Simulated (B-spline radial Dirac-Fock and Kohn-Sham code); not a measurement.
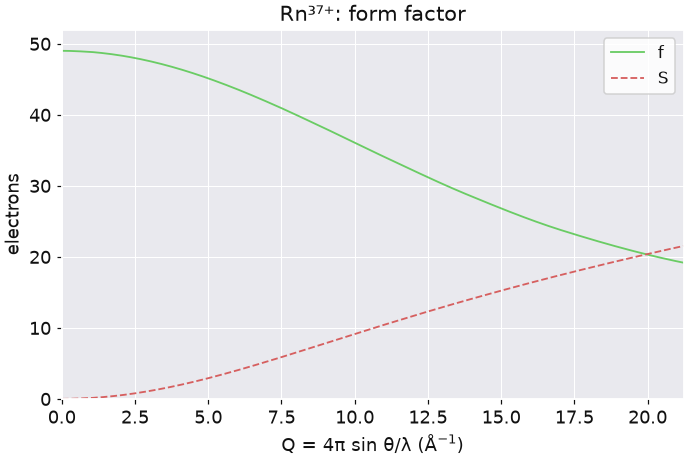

The X-ray form factor f and the incoherent scattering function S against Q. The figure is for Rn³⁷⁺ in the configuration [Kr] 4d10 4f3. Computed with a B-spline radial code: the spherical Dirac–Fock density (average of configuration), S by Waller and Hartree.

Q: How many electrons does the species have?

A: 49, the value of f at zero angle.

Q: What is f at Q = 13.8 Å⁻¹?

A: 28.8 electrons.

Q: Where has f fallen to half its forward value?

A: Near Q = 16.6 Å⁻¹.
